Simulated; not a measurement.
# MgTi3N: from a guess to a relaxed structure, part 2 of 2

The task: take a trial cell of MgTi3N to zero force and stress.

DFT PBE, scalar-relativistic, plane waves, PAW.

**3. Final relaxation**

The input, input.yaml:

```yaml
crystal:
  lattice:
    - [4.17458778, 0.0, 0.0]
    - [0.0, 4.17458778, 0.0]
    - [0.0, 0.0, 4.17458778]
  atoms:
    - { symbol: Mg, position: [0.0, 0.0, 0.0] }
    - { symbol: Ti, position: [0.0, 0.5, 0.5] }
    - { symbol: Ti, position: [0.5, 0.0, 0.5] }
    - { symbol: Ti, position: [0.5, 0.5, 0.0] }
    - { symbol: "N", position: [0.5, 0.5, 0.5] }
basis:
  ecutwfc: 420
kpoints:
  mp_grid: { grid: [10, 10, 10] }
hamiltonian:
  xc: pbe
scf:
  occupations: { method: gaussian, width: 0.1 }
output:
  forces: true
  stress: true
  eigenvalues: true
  write_density: true
  write_potential: true
  elf: true
  volumetric_format: npy
relax:
  adjacent_minimum: "off"
  f_tol: 0.01
  max_steps: 80
  cell: { stress_tol: 0.05 }
```

Run with:

```bash
$ dft run input.yaml --threads 1 --pin off --max-ram 2560MiB --backend cpu --events-out ev --progress --plain --runs-dir out
```

Standard output:

```text
Warning: RAYON_NUM_THREADS=1 ignored (pool sized by the plan → 1); use --threads N
Engine: dft, x86_64-unknown-linux-gnu
Pseudopotentials: kind: paw
Pseudopotential: Mg, paw, valence charge 10, recommended cutoff 420 eV (normal), Mg.paw
Pseudopotential: Ti, paw, valence charge 12, recommended cutoff 420 eV (normal), Ti.paw
Pseudopotential: N, paw, valence charge 5, recommended cutoff 420 eV (normal), N.paw
Functional definition: PBE
  parameter kappa = 0.804
  parameter beta = 0.06672455060314922
  exchange = pbe_x(kappa = kappa, mu = beta*pi^2/3)
  correlation = pbe_c(beta = beta)
Crystal: 5 atoms, lattice volume = 72.751 Å³
Basis set: ecut = 420 eV, 1365 PW (Γ), exchange–correlation on 60×60×60 points (8 copies of the dense FFT grid, shifted against one another)
Bands: 31, of which v1, the nominal top of the filled ones, is band 26 counted from 1 (25 counted from 0)
Symmetry: 48 space group operations
Space group: Pm-3m (ITA 221), of the structure as read, at distance tolerance 4.2e-5 Å
k-points: 56 of 1000
Non-local potential: Mg, projectors of the file, l = 0: 3, l = 1: 2, l = 2: 1
Non-local potential: Ti, projectors of the file, l = 0: 3, l = 1: 2, l = 2: 3, l = 3: 1
Non-local potential: N, projectors of the file, l = 0: 2, l = 1: 2, l = 2: 1
PAW form: soft (Blöchl's): semilocal exchange-correlation on the pseudo side does not see the compensation charge
PAW one-centre angular grid: Mg, 110 points (default); XC on 64 Gauss nodes
PAW one-centre angular grid: Ti, 590 points (default); XC on 64 Gauss nodes
PAW one-centre angular grid: N, 110 points (default); XC on 64 Gauss nodes
Initial density: superposition of atomic densities (neutral atoms: chi_scale 0, normalization atom), corrected by the library's trained network
Initial wavefunctions: pseudopotential atomic-orbital guess
Functional: x = pbe(κ = 0.804, μ = 0.2195149727645171), c = pbe(β = 0.06672455060314922)
SCF iter   1: F=—  HF=-9810.380595 eV  |F-HF|=—  |Δ(HF+E_count)|=         —  Δρ=4.35e-3  dr2=2.04e-2  ethr=1.77e-3  ⟨swp⟩=4.1  Hψ=6552  notcnv=0
preconditioner: auto → Kerker (q_TF=auto, 2.571 Å⁻¹)  [metal: Δε(μ)=0.044 eV  Ē_g=5.228 eV  σ=0.100 eV  W_gap=0.24  n_scr=18 (ndim 8)  ℏωp=19.0 eV  f_vac=0.000  D(μ)=2.93/eV (n_scr^D=26)]
SCF iter   2: F=—  HF=-9810.377602 eV  |F-HF|=—  |Δ(HF+E_count)|=   2.99e-3  Δρ=2.48e-3  dr2=7.66e-3  ethr=4.00e-5  ⟨swp⟩=1.5  Hψ=2365  notcnv=0
SCF iter   3: F=—  HF=-9810.376184 eV  |F-HF|=—  |Δ(HF+E_count)|=   1.42e-3  Δρ=6.98e-4  dr2=6.30e-4  ethr=1.50e-5  ⟨swp⟩=2.0  Hψ=2802  notcnv=0
SCF iter   4: F=—  HF=-9810.375943 eV  |F-HF|=—  |Δ(HF+E_count)|=   2.41e-4  Δρ=2.56e-4  dr2=8.91e-5  ethr=1.24e-6  ⟨swp⟩=2.0  Hψ=3090  notcnv=0
SCF iter   5: F=—  HF=-9810.375589 eV  |F-HF|=—  |Δ(HF+E_count)|=   3.54e-4  Δρ=9.48e-5  dr2=5.94e-6  ethr=1.75e-7  ⟨swp⟩=2.0  Hψ=2161  notcnv=0
SCF iter   6: F=—  HF=-9810.375588 eV  |F-HF|=—  |Δ(HF+E_count)|=   1.25e-6  Δρ=3.74e-5  dr2=1.03e-6  ethr=1.16e-8  ⟨swp⟩=2.0  Hψ=3099  notcnv=0
SCF iter   7: F=—  HF=-9810.375588 eV  |F-HF|=—  |Δ(HF+E_count)|=   1.97e-7  Δρ=1.25e-5  dr2=1.20e-7  ethr=2.02e-9  ⟨swp⟩=2.0  Hψ=2227  notcnv=0
SCF iter   8: F=-9810.375588 eV  HF=-9810.375588 eV  |F-HF|=5.56e-9  |Δ(HF+E_count)|=   1.90e-8  Δρ=3.26e-6  dr2=7.69e-9  ethr=1.96e-10  ⟨swp⟩=9.5  Hψ=10424  notcnv=0
SCF 1 converged in 8 iterations: F = -9810.375588 eV  dr2 = 7.69e-9
relax step   1: F+E_penalty+E_count = -9810.37558786 eV  Δ(F+E_penalty+E_count) = +0.000e0 eV  max|allowed force component| = 4.312e-29 eV/Å  Δτ_max = 0.0000 Å  P = +1.870 GPa  Ω = 72.751 Å³  (8 SCF iters, dr2 threshold 1.00e-7 eV, accepted)
Crystal: 5 atoms, lattice volume = 73.779 Å³
Basis set: ecut = 420 eV, 1419 PW (Γ), exchange–correlation on 60×60×60 points (8 copies of the dense FFT grid, shifted against one another)
Initial density: handed on by an earlier stage of this run
Initial wavefunctions: those handed on with the density
iter 1 solved again at ethr=4.37e-6 eV; its pass at ethr=3.10e-3 eV (dr2=2.23e-3 eV) is discarded
SCF iter   1: F=—  HF=-9810.380975 eV  |F-HF|=—  |Δ(HF+E_count)|=         —  Δρ=1.56e-3  dr2=2.25e-3  ethr=4.37e-6  ⟨swp⟩=1.9  Hψ=9234  notcnv=0
preconditioner: auto → Kerker (q_TF=auto, 2.565 Å⁻¹)  [metal: Δε(μ)=0.035 eV  Ē_g=5.165 eV  σ=0.100 eV  W_gap=0.20  n_scr=18 (ndim 8)  ℏωp=18.8 eV  f_vac=0.000  D(μ)=3.01/eV (n_scr^D=26)]
SCF iter   2: F=—  HF=-9810.380509 eV  |F-HF|=—  |Δ(HF+E_count)|=   4.66e-4  Δρ=2.78e-4  dr2=7.73e-5  ethr=4.37e-6  ⟨swp⟩=2.0  Hψ=2160  notcnv=0
SCF iter   3: F=—  HF=-9810.380159 eV  |F-HF|=—  |Δ(HF+E_count)|=   3.50e-4  Δρ=1.48e-4  dr2=1.64e-5  ethr=1.52e-7  ⟨swp⟩=2.0  Hψ=2539  notcnv=0
SCF iter   4: F=—  HF=-9810.380158 eV  |F-HF|=—  |Δ(HF+E_count)|=   1.46e-6  Δρ=3.21e-5  dr2=1.33e-6  ethr=3.22e-8  ⟨swp⟩=2.0  Hψ=2383  notcnv=0
iter 5 did not close the SCF: its close was put off for the readings that it lacked (scf_convergence_deferred on its scf_iter line)
SCF iter   5: F=-9810.380158 eV  HF=-9810.380158 eV  |F-HF|=7.99e-8  |Δ(HF+E_count)|=   3.31e-7  Δρ=1.18e-5  dr2=1.23e-7  ethr=2.62e-9  ⟨swp⟩=2.0  Hψ=2337  notcnv=0
SCF iter   6: F=-9810.380158 eV  HF=-9810.380158 eV  |F-HF|=3.76e-9  |Δ(HF+E_count)|=   3.46e-8  Δρ=2.15e-6  dr2=6.08e-9  ethr=2.42e-10  ⟨swp⟩=5.5  Hψ=10259  notcnv=0
SCF 2 converged in 6 iterations: F = -9810.380158 eV  dr2 = 6.08e-9
relax step   2: F+E_penalty+E_count = -9810.38015764 eV  Δ(F+E_penalty+E_count) = -4.570e-3 eV  max|allowed force component| = 4.491e-29 eV/Å  Δτ_max = 0.0000 Å  P = -0.153 GPa  Ω = 73.779 Å³  energy of the carried Pulay correction = -8.570e-4 eV  (6 SCF iters, dr2 threshold 5.00e-7 eV, accepted)
Crystal: 5 atoms, lattice volume = 73.700 Å³
iter 1 solved again at ethr=2.63e-8 eV; its pass at ethr=3.10e-3 eV (dr2=1.34e-5 eV) is discarded
SCF iter   1: F=—  HF=-9810.380603 eV  |F-HF|=—  |Δ(HF+E_count)|=         —  Δρ=1.23e-4  dr2=1.41e-5  ethr=2.63e-8  ⟨swp⟩=2.2  Hψ=8969  notcnv=0
preconditioner: auto → Kerker (q_TF=auto, 2.566 Å⁻¹)  [metal: Δε(μ)=0.037 eV  Ē_g=5.185 eV  σ=0.100 eV  W_gap=0.21  n_scr=18 (ndim 8)  ℏωp=18.9 eV  f_vac=0.000  D(μ)=3.00/eV (n_scr^D=26)]
SCF iter   2: F=—  HF=-9810.380262 eV  |F-HF|=—  |Δ(HF+E_count)|=   3.42e-4  Δρ=2.00e-5  dr2=3.01e-7  ethr=2.63e-8  ⟨swp⟩=2.1  Hψ=2377  notcnv=0
SCF iter   3: F=—  HF=-9810.380262 eV  |F-HF|=—  |Δ(HF+E_count)|=   2.03e-8  Δρ=1.11e-5  dr2=8.29e-8  ethr=5.91e-10  ⟨swp⟩=2.1  Hψ=2487  notcnv=0
iter 4 did not close the SCF: its close was put off for the readings that it lacked (scf_convergence_deferred on its scf_iter line)
SCF iter   4: F=-9810.380262 eV  HF=-9810.380262 eV  |F-HF|=3.97e-9  |Δ(HF+E_count)|=   2.33e-9  Δρ=2.53e-6  dr2=6.64e-9  ethr=1.62e-10  ⟨swp⟩=2.0  Hψ=2260  notcnv=0
iter 5 did not close the SCF: its close was put off for the readings that it lacked (scf_convergence_deferred on its scf_iter line)
SCF iter   5: F=-9810.380262 eV  HF=-9810.380262 eV  |F-HF|=3.37e-10  |Δ(HF+E_count)|=   1.12e-9  Δρ=8.66e-7  dr2=5.74e-10  ethr=1.30e-11  ⟨swp⟩=2.1  Hψ=2547  notcnv=0
SCF iter   6: F=-9810.380262 eV  HF=-9810.380262 eV  |F-HF|=2.91e-11  |Δ(HF+E_count)|=  1.20e-10  Δρ=1.88e-7  dr2=4.50e-11  ethr=1.13e-12  ⟨swp⟩=4.1  Hψ=8571  notcnv=0
SCF 3 converged in 6 iterations: F = -9810.380262 eV  dr2 = 4.50e-11
relax step   3: F+E_penalty+E_count = -9810.38026153 eV  Δ(F+E_penalty+E_count) = -1.039e-4 eV  max|allowed force component| = 8.296e-30 eV/Å  Δτ_max = 0.0000 Å  P = -0.003 GPa  Ω = 73.700 Å³  energy of the carried Pulay correction = -7.916e-4 eV  (6 SCF iters, accepted)
Initial wavefunctions: pseudopotential atomic-orbital guess (no wavefunctions were taken with the density)
iter 1 solved again at ethr=5.20e-8 eV; its pass at ethr=3.10e-3 eV (dr2=2.65e-5 eV) is discarded
SCF iter   1: F=—  HF=-9810.381349 eV  |F-HF|=—  |Δ(HF+E_count)|=         —  Δρ=1.94e-4  dr2=8.88e-7  ethr=5.20e-8  ⟨swp⟩=3.4  Hψ=10969  notcnv=0
preconditioner: auto → Kerker (q_TF=auto, 2.566 Å⁻¹)  [metal: Δε(μ)=0.037 eV  Ē_g=5.183 eV  σ=0.100 eV  W_gap=0.21  n_scr=18 (ndim 8)  ℏωp=18.9 eV  f_vac=0.000  D(μ)=3.00/eV (n_scr^D=26)]
SCF iter   2: F=—  HF=-9810.381059 eV  |F-HF|=—  |Δ(HF+E_count)|=   2.90e-4  Δρ=9.79e-5  dr2=2.11e-7  ethr=1.74e-9  ⟨swp⟩=2.2  Hψ=3129  notcnv=0
SCF iter   3: F=—  HF=-9810.381076 eV  |F-HF|=—  |Δ(HF+E_count)|=   1.71e-5  Δρ=2.85e-5  dr2=1.74e-8  ethr=4.14e-10  ⟨swp⟩=2.0  Hψ=2202  notcnv=0
SCF iter   4: F=—  HF=-9810.381078 eV  |F-HF|=—  |Δ(HF+E_count)|=   1.56e-6  Δρ=1.13e-6  dr2=5.93e-10  ethr=3.41e-11  ⟨swp⟩=2.0  Hψ=2417  notcnv=0
SCF iter   5: F=—  HF=-9810.381078 eV  |F-HF|=—  |Δ(HF+E_count)|=  1.18e-10  Δρ=4.28e-7  dr2=2.23e-10  ethr=1.16e-12  ⟨swp⟩=2.5  Hψ=2910  notcnv=0
SCF iter   6: F=-9810.381078 eV  HF=-9810.381078 eV  |F-HF|=9.09e-12  |Δ(HF+E_count)|=  4.37e-11  Δρ=2.02e-7  dr2=2.40e-11  ethr=1.00e-12  ⟨swp⟩=4.3  Hψ=8041  notcnv=0
SCF 4 converged in 6 iterations: F = -9810.381078 eV  dr2 = 2.40e-11
relax step   4: F+E_penalty+E_count = -9810.38107781 eV  Δ(F+E_penalty+E_count) = -8.163e-4 eV  max|allowed force component| = 7.829e-30 eV/Å  Δτ_max = 0.0000 Å  P = +0.012 GPa  Ω = 73.700 Å³  stress off target by 1.20e-2 GPa  SCF on the basis re-selected at this cell (its energy is not comparable with the rows above)  (6 SCF iters)
basis re-selected at this cell: Δ(F+E_penalty+E_count) = -8.163e-4 eV, ΔP = +0.015 GPa vs the last step (what re-selecting the basis moved, of the pressure what is left beyond the Pulay correction that the steps carried, after the strain that the cell walked since its last selection, with what the two solves' SCF thresholds leave and, on support functions, any second-order correction that the steps lacked; it is no measure of the basis error at this ecutwfc). This SCF's stress stands 1.20e-2 GPa from its target on what of the cell is left free (relax.cell.stress_tol is 5.00e-2 GPa) and its largest allowed force component is 7.83e-30 eV/Å (relax.f_tol is 1.00e-2 eV/Å): within both
SCF converged after 6 iterations
Free energy (F): -9810.381078 eV
Harris-Foulkes:  -9810.381078 eV  (|F-HF|=9.09e-12)
Internal energy: -9810.366067 eV  (E = F + TS)
E sigma→0 (E₀):  -9810.373572 eV
Entropy (-TS):   -0.015011 eV (-3.002 meV/atom)
Fermi energy:    12.311028 eV
--- Per-component energies (eV) ---
  E_band       = -786.580938
  E_kinetic    = 1025.461458
  E_local      = -4183.390164  (includes V_loc(G=0)·N_el)
  E_nonlocal   = 164.249933
  E_hartree    = 1622.811063
  E_xc         = -383.091698
  E_vxc        = -481.912752  (∫ρ·V_xc dr)
  E_paw        = -3560.964057  (= ΣΔE_a)
  E_vpaw       = -556.611741  (= ΣTr[D̂ρ^β])
  E_aug_tail   = 0.000387  (compensation charges beyond the density's cutoff)
  E_ewald      = -4495.442988
  E_smearing   = -0.015011  (= −TS)
  E_closure    = -0.000000  (closes the sum)
  Σ components = -9810.381078   (vs F -9810.381078, Δ=0.00e0)
--- Forces (eV/Å), atoms counted from 1 ---
  atom   1  Mg     0.00000000     0.00000000     0.00000000
  atom   2  Ti     0.00000000    -0.00000000     0.00000000
  atom   3  Ti     0.00000000     0.00000000    -0.00000000
  atom   4  Ti     0.00000000    -0.00000000     0.00000000
  atom   5  N      0.00000000     0.00000000    -0.00000000
  max |Σ_I F_I| component: 2.40e-29 eV/Å
--- Stress (GPa, compression-positive) ---
        0.011971       0.000000       0.000000
        0.000000       0.011971      -0.000000
        0.000000      -0.000000       0.011971
  P = ⅓ Tr σ = 0.0120 GPa (0.120 kbar)
--- Band table (eV; the first three rows and the last of 56) ---
  k-point 0: bands = ["-62.1622", "-44.6750", "-44.5704", "-44.5704", "-28.9163", "-28.9163", "-28.9163", "-21.1229", "-21.1229", "-21.1229", "-20.8449", "-20.8449", "-20.8449", "-20.7241", "-20.7241", "-20.7241", "-3.5198", "6.5959", "8.7359", "8.7359", "8.7359", "10.6858", "10.6858", "10.8722", "10.8722", "10.8722", "13.7192", "13.7192", "13.7192", "14.3946", "14.3946"]
  k-point 1: bands = ["-62.1622", "-44.6727", "-44.5726", "-44.5703", "-28.9163", "-28.9162", "-28.9162", "-21.1174", "-21.1174", "-21.1150", "-20.8466", "-20.8466", "-20.8456", "-20.7357", "-20.7280", "-20.7280", "-3.4732", "6.6558", "8.5255", "8.6762", "8.6762", "10.6642", "10.7687", "10.9043", "10.9396", "10.9396", "13.6678", "13.6740", "13.6740", "14.2015", "14.3978"]
  k-point 2: bands = ["-62.1622", "-44.6662", "-44.5791", "-44.5703", "-28.9163", "-28.9162", "-28.9162", "-21.1021", "-21.1021", "-21.0918", "-20.8521", "-20.8521", "-20.8473", "-20.7688", "-20.7383", "-20.7383", "-3.3481", "6.7781", "8.1041", "8.5360", "8.5360", "10.5270", "10.9937", "11.0058", "11.0892", "11.0892", "13.5282", "13.6127", "13.6127", "13.7522", "14.4022"]
  k-point 55: bands = ["-62.1622", "-44.6044", "-44.6044", "-44.6044", "-28.9170", "-28.9170", "-28.9170", "-21.4048", "-21.0457", "-21.0457", "-21.0457", "-20.7308", "-20.7308", "-20.7203", "-20.7203", "-20.7203", "-1.9151", "6.0267", "6.0267", "6.0267", "9.0008", "11.8887", "11.8887", "11.8887", "12.2185", "12.2185", "12.2185", "12.7488", "12.7488", "12.7488", "14.1880"]
--- Relaxed structure (3 steps of the walk, 3 accepted, 1 SCFs on fresh bases) ---
  F+E_penalty+E_count = -9810.38107781 eV   max|allowed force component| = 7.829e-30 eV/Å   (the final SCF, on the basis selected at the relaxed cell)
  cell:  # Å, volume = 73.6998 Å³
    - [4.192651496143239, -1.9108836166967106e-34, 1.1234591342258874e-34]
    - [-1.9108836166967106e-34, 4.192651496143239, 0.0]
    - [1.1234591342258874e-34, 0.0, 4.192651496143239]
  atoms:
    - { symbol: Mg, position: [1.3143559205213912e-35, 5.766826708012985e-37, -1.441706677021027e-36] }
    - { symbol: Ti, position: [-2.2346453492340164e-36, 0.5, 0.5] }
    - { symbol: Ti, position: [0.5, -1.4417066771125042e-37, 0.5] }
    - { symbol: Ti, position: [0.5, 0.5, 7.208533385063195e-37] }
    - { symbol: N, position: [0.5, 0.5, 0.5] }
```

It took 32 s on 1 thread of Intel Xeon at 2.70GHz, shared host; peak memory 0.44 GiB.

Step by step:

| step | energy from step 1 (eV/cell) | largest force component (eV/Å) | pressure (GPa) | volume (Å³) |
| --- | --- | --- | --- | --- |
| 1 | 0.0000 | 0.0000 | 1.87 | 72.75 |
| 2 | -0.0046 | 0.0000 | -0.15 | 73.78 |
| 3 | -0.0047 | 0.0000 | 0.00 | 73.70 |
| 4 | -0.0055 | 0.0000 | 0.01 | 73.70 |

Step 1 is the start. Step 4 repeats the geometry before it on a plane-wave basis chosen anew for that cell, so its energy need not be comparable with the rows above.

|  | before | after | change |
| --- | --- | --- | --- |
| a (Å) | 4.175 | 4.193 | +0.4 % |
| b (Å) | 4.175 | 4.193 | +0.4 % |
| c (Å) | 4.175 | 4.193 | +0.4 % |
| volume (Å³/atom) | 14.55 | 14.74 | +1.3 % |
| shortest distance (Å) | 2.087 | 2.096 | +0.4 % |
| space group (0.01 Å) | Pm-3m | Pm-3m | same |

Forces and stress were held to the start's 48 operations: a distortion of lower symmetry was not tested.

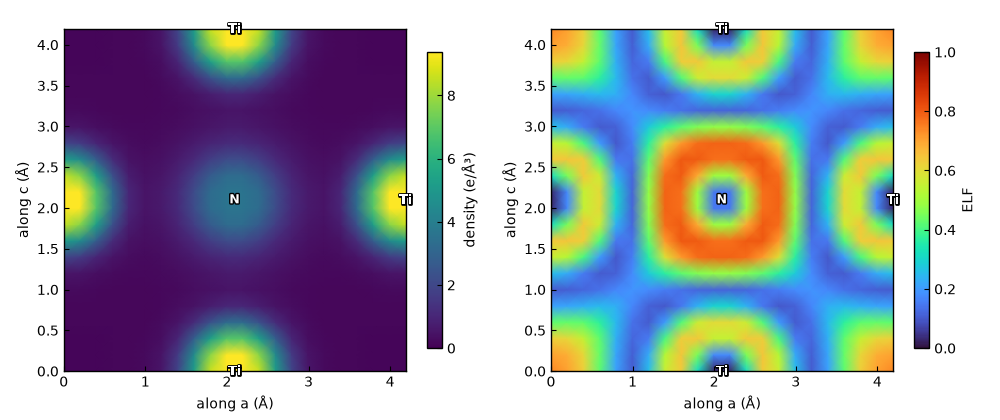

Density (left) and ELF (right) in a lattice plane of the grid's cell (edges 4.19 and 4.19 Å, at 0.500 of the third edge), which holds Ti and N. Only atoms in the plane are labelled. Both are smooth fields of the valence electrons: close to the nuclei they are not physical.

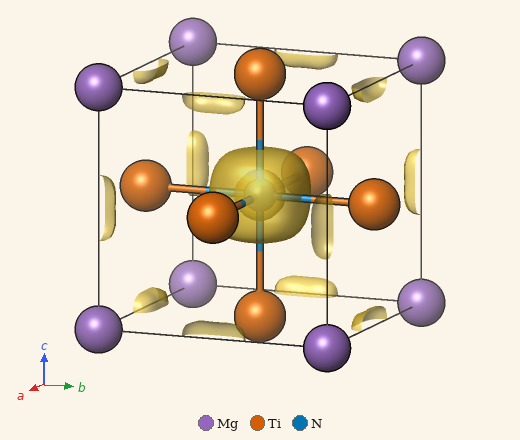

Surface of ELF = 0.68, drawn in one cell.

Outside the cores ELF peaks at 0.81 in the shell around N, 0.7 Å from N; 0.74 between the atoms, 2.0 Å from Mg; 0.56 beside Mg, off the lines to its neighbours, 1.5 Å from Mg.

**4. Changing settings: hubbard.sites [{species: Ti, l: d, u_eff: 1.0}], hubbard.double_counting fll**

The input, input.yaml:

```yaml
crystal:
  lattice:
    - [4.1926514961, 0.0, 0.0]
    - [0.0, 4.1926514961, 0.0]
    - [0.0, 0.0, 4.1926514961]
  atoms:
    - { symbol: Mg, position: [0.0, 0.0, 0.0] }
    - { symbol: Ti, position: [0.0, 0.5, 0.5] }
    - { symbol: Ti, position: [0.5, 0.0, 0.5] }
    - { symbol: Ti, position: [0.5, 0.5, 0.0] }
    - { symbol: "N", position: [0.5, 0.5, 0.5] }
basis:
  ecutwfc: 420
kpoints:
  mp_grid: { grid: [10, 10, 10] }
hamiltonian:
  xc: pbe
  hubbard: { sites: [{ species: Ti, l: d, u_eff: 1.0 }], double_counting: fll }
scf:
  occupations: { method: gaussian, width: 0.1 }
output:
  forces: true
  eigenvalues: true
  stress: true
```

Run with:

```bash
$ dft run input.yaml --threads 1 --pin off --max-ram 2560MiB --backend cpu --events-out ev --progress --plain --runs-dir out
```

Standard output, cut to the lines that bear on the results:

```text
Warning: RAYON_NUM_THREADS=1 ignored (pool sized by the plan → 1); use --threads N
Mg: projections on atomic orbitals take those of the free atom [He] 2s2 2p6 3s2, of charge +0.00 (hamiltonian.pseudopotentials.projection_atoms); the dataset's partial waves leave at most 2.0e-8 of an orbital's norm unspanned inside its sphere
Ti: projections on atomic orbitals take those of the free atom [Ne] 3s2 3p6 3d2 4s2, of charge +0.00 (hamiltonian.pseudopotentials.projection_atoms); the dataset's partial waves leave at most 4.1e-7 of an orbital's norm unspanned inside its sphere
N: projections on atomic orbitals take those of the free atom [He] 2s2 2p3, of charge +0.00 (hamiltonian.pseudopotentials.projection_atoms); the dataset's partial waves leave at most 9.3e-9 of an orbital's norm unspanned inside its sphere
[...]
[... 1 set-up line as earlier in the session ...]
[...]
SCF iter   8: F=-9807.202224 eV  HF=-9807.202224 eV  |F-HF|=2.77e-8  |Δ(HF+E_count)|=   4.73e-8  Δρ=6.69e-6  dr2=3.24e-8  ethr=1.96e-10  ⟨swp⟩=7.7  Hψ=7470  notcnv=0
[...]
SCF converged after 8 iterations
Free energy (F): -9807.202224 eV
[...]
E sigma→0 (E₀):  -9807.194564 eV
Entropy (-TS):   -0.015321 eV (-3.064 meV/atom)
Fermi energy:    12.439266 eV
[...]
--- Forces (eV/Å), atoms counted from 1 ---
  atom   1  Mg    -0.00000000     0.00000000     0.00000000
  atom   2  Ti     0.00000000    -0.00000000     0.00000000
  atom   3  Ti    -0.00000000    -0.00000000     0.00000000
  atom   4  Ti     0.00000000     0.00000000     0.00000000
  atom   5  N      0.00000000    -0.00000000     0.00000000
[...]
--- Stress (GPa, compression-positive) ---
        0.879880      -0.000000       0.000000
        0.000000       0.879880       0.000000
        0.000000       0.000000       0.879880
  P = ⅓ Tr σ = 0.8799 GPa (8.799 kbar)
--- Band table (eV; the first three rows and the last of 56) ---
[...]
Occupation matrices written to <dir>
```

It took 10 s on 1 thread of Intel Xeon at 2.70GHz, shared host; peak memory 0.52 GiB.

```
    run     ending                                          energy change  pressure (GPa)  gap (eV)  force (eV/Å)  cycles  time
 step 3  converged                                                      0             0.0      0.00          0.00       -  32 s
variant  converged  +635.8 meV/atom (U changed: no physical gain or loss)             0.9      0.00          0.00       8  10 s
```

Changing the Hubbard U moves the energy by +635.8 meV/atom, and the pressure goes from 0.0 to 0.9 GPa. The U term adds an energy of its own, so the shift says nothing about which run is better.

**5. Results**

The summary covers parts 1 to 2. Changes of volume or cell count from the first structure of part 1.

```
                                                              quantity                                                                      value
                                symmetry at the end (tolerance 0.05 Å)                                                space group Pm-3m (No. 221)
                                                     conventional cell  a = 4.193 Å, b = 4.193 Å, c = 4.193 Å, α = 90.00°, β = 90.00°, γ = 90.00°
                                                                volume                                                              14.74 Å³/atom
energy over the elements (uncorrected; H, N, O, F and Cl as molecules)                                                              -0.71 eV/atom
                                                       gap on the mesh                                                               none (metal)
```

The space group Pm-3m (No. 221) is kept, and the volume per atom grows by 1.3 % from the first guess. It lies below the elements, which doesn't yet make it stable: competing phases were not computed in this session. No finished test with a distortion of lower symmetry is shown, so the end may be a saddle point. A spin-polarised run here lost its starting moments, which speaks against magnetism, though one start doesn't rule it out. Other magnetic orders were not searched.
